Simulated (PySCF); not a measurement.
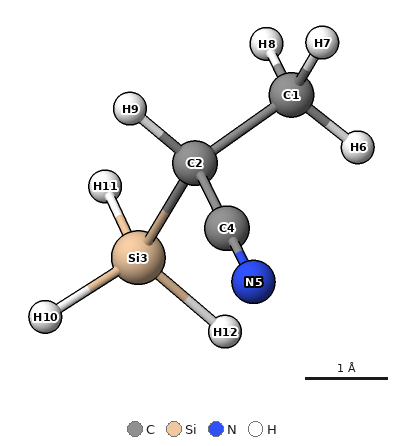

Figure 1. The structure (ball-and-stick view, seen at a tilt; atoms are numbered from 1 in the order of the input). Bond lengths as drawn: C–C 1.43 to 1.53 Å, C–H 1.09 to 1.10 Å, C–N 1.15 Å, C–Si 1.93 Å and H–Si 1.46 Å.

## Run report: C$_{3}$H$_{7}$NSi, single-point calculation

System: C$_{3}$H$_{7}$NSi.
Method: MP2/def2-SVP, RHF (PySCF 2.14.0).

The geometry comes from this level: GFN2-xTB.

**Input (run.py)**
```python
from pyscf import gto, scf, mp

molecule = gto.M(
    atom='''
C   -1.199920  -0.734370   0.364060
C   -0.119580   0.349780   0.417190
Si   1.512110  -0.202970  -0.443600
C   -0.588970   1.546020  -0.213020
N   -0.957850   2.491890  -0.742810
H   -1.440030  -0.985930  -0.667010
H   -2.113190  -0.396550   0.852880
H   -0.851640  -1.633930   0.866840
H    0.094630   0.595080   1.463460
H    2.489250   0.874410  -0.312030
H    1.954960  -1.408530   0.258930
H    1.220220  -0.494900  -1.844890
''',
    charge=0,
    max_memory=1860,
    verbose=4,
    basis='def2-svp',
    spin=0,
)

hf = scf.RHF(molecule)
hf.conv_tol = 0.0001
hf.kernel()

pt = mp.MP2(hf, frozen=9).run()
e_final = pt.e_tot
print('E(%s) = %.9f' % ('MP2', e_final))
```

Machine: 1 thread of Arm Neoverse V1, 24 GiB of memory available, shared host.

Launch command:
```bash
OMP_NUM_THREADS=1 python run.py
```

**The program's output**
```
PySCF version 2.14.0

[INPUT] num. atoms = 12
[INPUT] num. electrons = 46
[INPUT] charge = 0
[INPUT] spin (= nelec alpha-beta = 2S) = 0
[INPUT] symmetry False subgroup None
[INPUT] Mole.unit = angstrom
[INPUT] Symbol           X                Y                Z      unit          X                Y                Z       unit  Magmom
[INPUT]  1 C     -1.199920000000  -0.734370000000   0.364060000000 AA   -2.267520171388  -1.387758174097   0.687973692909 Bohr   0.0
[INPUT]  2 C     -0.119580000000   0.349780000000   0.417190000000 AA   -0.225973449975   0.660988403850   0.788374841907 Bohr   0.0
[INPUT]  3 Si     1.512110000000  -0.202970000000  -0.443600000000 AA    2.857473770216  -0.383557711503  -0.838282508857 Bohr   0.0
[INPUT]  4 C     -0.588970000000   1.546020000000  -0.213020000000 AA   -1.112991995585   2.921554383100  -0.402549459055 Bohr   0.0
[INPUT]  5 N     -0.957850000000   2.491890000000  -0.742810000000 AA   -1.810074168415   4.708989632542  -1.403707462588 Bohr   0.0
[INPUT]  6 H     -1.440030000000  -0.985930000000  -0.667010000000 AA   -2.721262311157  -1.863137677992  -1.260466222346 Bohr   0.0
[INPUT]  7 H     -2.113190000000  -0.396550000000   0.852880000000 AA   -3.993350349170  -0.749370894696   1.611709617119 Bohr   0.0
[INPUT]  8 H     -0.851640000000  -1.633930000000   0.866840000000 AA   -1.609366356725  -3.087680206711   1.638090193818 Bohr   0.0
[INPUT]  9 H      0.094630000000   0.595080000000   1.463460000000 AA    0.178824783168   1.124538222206   2.765538594256 Bohr   0.0
[INPUT] 10 H      2.489250000000   0.874410000000  -0.312030000000 AA    4.704000755574   1.652395420581  -0.589651242648 Bohr   0.0
[INPUT] 11 H      1.954960000000  -1.408530000000   0.258930000000 AA    3.694338984480  -2.661735938234   0.489306785434 Bohr   0.0
[INPUT] 12 H      1.220220000000  -0.494900000000  -1.844890000000 AA    2.305881611717  -0.935225459047  -3.486336829949 Bohr   0.0

nuclear repulsion = 204.010553460927
number of shells = 53
number of NR pGTOs = 181
number of NR cGTOs = 109
basis = def2-svp
ecp = {}

******** <class 'pyscf.scf.hf.RHF'> ********
method = RHF
initial guess = minao
damping factor = 0
level_shift factor = 0
DIIS = <class 'pyscf.scf.diis.CDIIS'>
diis_start_cycle = 1
diis_space = 8
diis_damp = 0
SCF conv_tol = 0.0001
SCF conv_tol_grad = None
SCF max_cycles = 50
direct_scf = True
direct_scf_tol = 1e-13
Set gradient conv threshold to 0.01
Initial guess from minao.
init E= -461.382541188863
  HOMO = -0.301381926629622  LUMO = 0.0746776994800791  gap/eV = 10.23310
cycle= 1 E= -460.720171913566  delta_E= 0.662  |g|= 0.57  |ddm|=  3.3
  HOMO = -0.428167188568363  LUMO = 0.0948339550273571  gap/eV = 14.23159
cycle= 2 E= -460.780304632828  delta_E= -0.0601  |g|= 0.475  |ddm|= 0.905
  HOMO = -0.426017998802165  LUMO = 0.125125127832336  gap/eV = 14.99737
cycle= 3 E= -460.829051882794  delta_E= -0.0487  |g|= 0.0696  |ddm|= 0.41
  HOMO = -0.421828599473056  LUMO = 0.134770670632101  gap/eV = 15.14584
cycle= 4 E= -460.831226936004  delta_E= -0.00218  |g|= 0.016  |ddm|= 0.164
  HOMO = -0.426660394571443  LUMO = 0.132937719998223  gap/eV = 15.22744
cycle= 5 E= -460.831321272889  delta_E= -9.43e-05  |g|= 0.00504  |ddm|= 0.0327
  HOMO = -0.426077365105116  LUMO = 0.1331021113849  gap/eV = 15.21605
Extra cycle  E= -460.831331024618  delta_E= -9.75e-06  |g|= 0.00223  |ddm|= 0.00977
converged SCF energy = -460.831331024618

******** <class 'pyscf.mp.mp2.RMP2'> ********
nocc = 14, nmo = 100
frozen orbitals 9
E(RMP2) = -461.495495470356  E_corr = -0.664164445737967
E(SCS-RMP2) = -461.494765565705  E_corr = -0.663434541086736
E_corr(same-spin) = -0.15411091592172
E_corr(oppo-spin) = -0.510053529816247
E(MP2) = -461.495495470
```

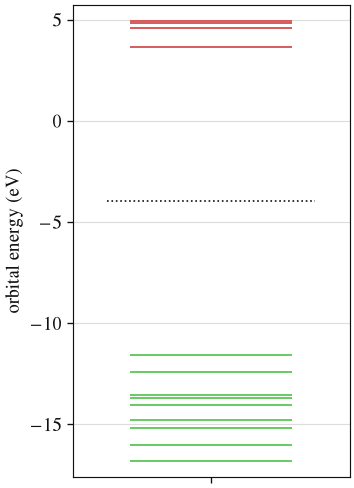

Figure 2. Orbital energies near the frontier (SCF reference); the dotted line parts filled from empty levels, and levels within 0.02 eV of each other stand side by side. Highest filled −11.59 eV, lowest empty 3.62 eV, 15.21 eV apart.

**Results in brief**

- outcome: converged
- total energy: −461.495495 hartree
- SCF energy: −460.831331 hartree
- correlation energy: −0.664164 hartree
- basis functions: 109
- HOMO of the SCF reference: −11.59 eV
- LUMO of the SCF reference: 3.62 eV
- wall time: 3.9 s
- peak memory: 0.32 GiB
